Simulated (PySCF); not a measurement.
# C6H5NP2 (SMILES Cc1cpc(C#N)pc1): what the fields show

```yaml
atoms:
  - { symbol: C, position_ang: [-2.3481, 0.2341, 0.0921] }
  - { symbol: C, position_ang: [-0.8561, 0.0674, 0.0339] }
  - { symbol: C, position_ang: [-0.1529, 0.1106, 1.2287] }
  - { symbol: P, position_ang: [1.5468, -0.0176, 1.5221] }
  - { symbol: C, position_ang: [2.2006, -0.2185, -0.0896] }
  - { symbol: C, position_ang: [3.6007, -0.3528, -0.1455] }
  - { symbol: N, position_ang: [4.7432, -0.4624, -0.1910] }
  - { symbol: P, position_ang: [1.3945, -0.2794, -1.6426] }
  - { symbol: C, position_ang: [-0.2705, -0.0917, -1.2134] }
  - { symbol: H, position_ang: [-2.5975, 1.2936, 0.0189] }
  - { symbol: H, position_ang: [-2.8331, -0.2838, -0.7321] }
  - { symbol: H, position_ang: [-2.7482, -0.1419, 1.0309] }
  - { symbol: H, position_ang: [-0.7389, 0.2450, 2.1319] }
  - { symbol: H, position_ang: [-0.9410, -0.1029, -2.0663] }
```

Geometry: GFN2-xTB.

These are results of PBE0/pcSseg-1, SCF density, gas phase, non-relativistic in PySCF 2.14.0, not measurements.

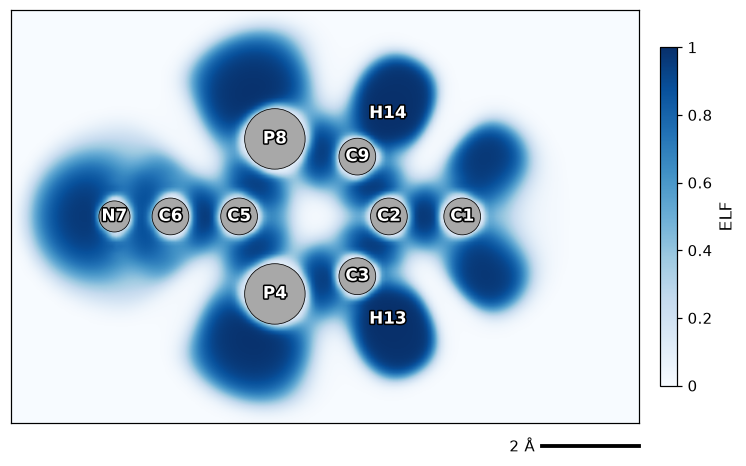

Figure 1. ELF on the plane of atoms C1, C2 and C9. Grey discs cover the atomic cores.

Question: Describe what can be read from this map.

Answer: The section cuts through C, P, N and H sites. C–N (1.15 Å): the ELF peaks at about 0.85 between the atoms: a multiple bond. C–C (1.39 Å): the ELF peaks at about 0.95 between the atoms (localised, covalent bonding). C–P (1.73 Å): the ELF peaks at about 0.95 between the atoms (a covalent bond). C–H (1.08 Å): the ELF climbs to about 1 towards the hydrogen, as it does in any bond to H: a covalent bond by its length. C–C (1.50 Å): the ELF peaks at about 0.95 between the atoms: localised, covalent bonding. The ELF also peaks beside P4, N7 and P8, away from the bonds: lone-pair regions.

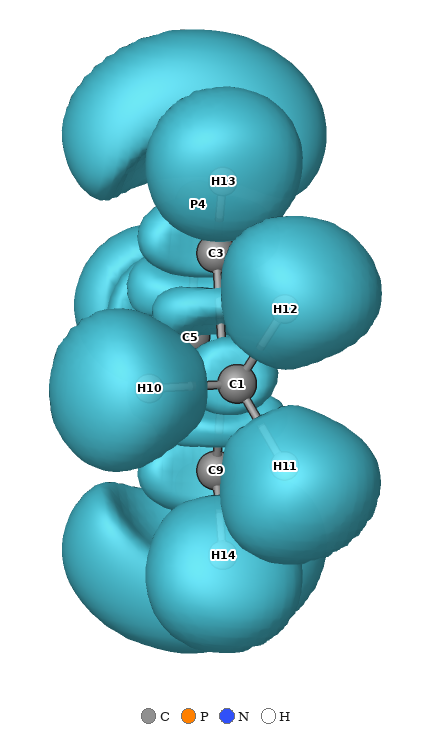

Figure 2. Isosurface of the electron localisation function at 0.8 (cyan), seen at an oblique angle. Only the valence region is drawn (cores and ρ < 0.01 e/Å³ removed).

Question: Describe the localisation domains.

Answer: At this value the surface marks out four regions between bonded C–C atoms (shared pairs), one region between bonded C–N atoms (shared pairs), four regions between bonded C–P atoms (shared pairs), five regions around hydrogen nuclei, one lobe on N, pointing away from the bonds (lone pairs) and two lobes on P, pointing away from the bonds (lone pairs).

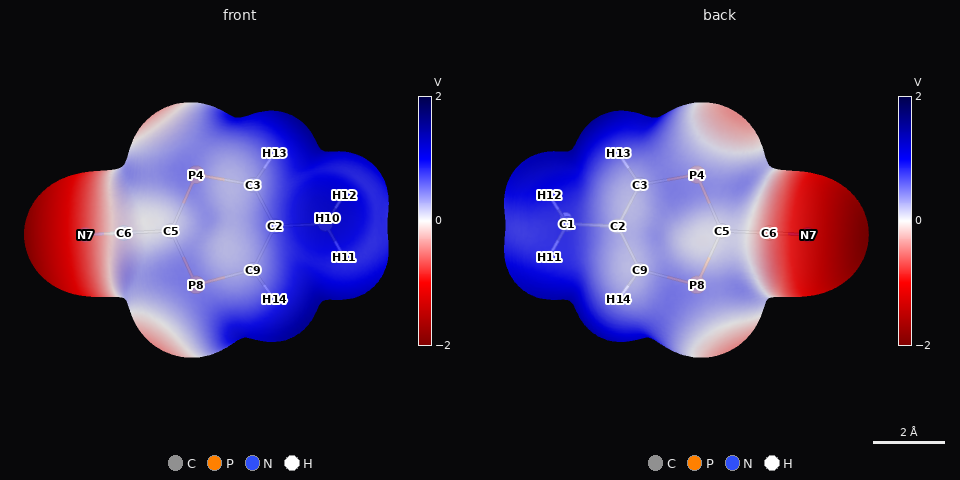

Figure 3. The electrostatic potential painted on the density surface at 0.002 e/bohr³, seen from the front and from behind; red is negative and blue positive.

Question: Where is the surface potential most negative and most positive?

Answer: The most negative region (about −1.9 V, or −44 kcal/mol for a unit charge) lies over N7, the most positive (about +1.5 V, or +35 kcal/mol for a unit charge) over H13 and H14. N7 is a likely acceptor of a hydrogen bond.

Cost: the PBE0/pcSseg-1 NMR shielding run behind this (14 atoms in its input) took 1.9 min of wall time on one thread of Intel Xeon at 2.5 GHz, with a peak memory of 0.84 GiB. The host was shared, so the time is rough.
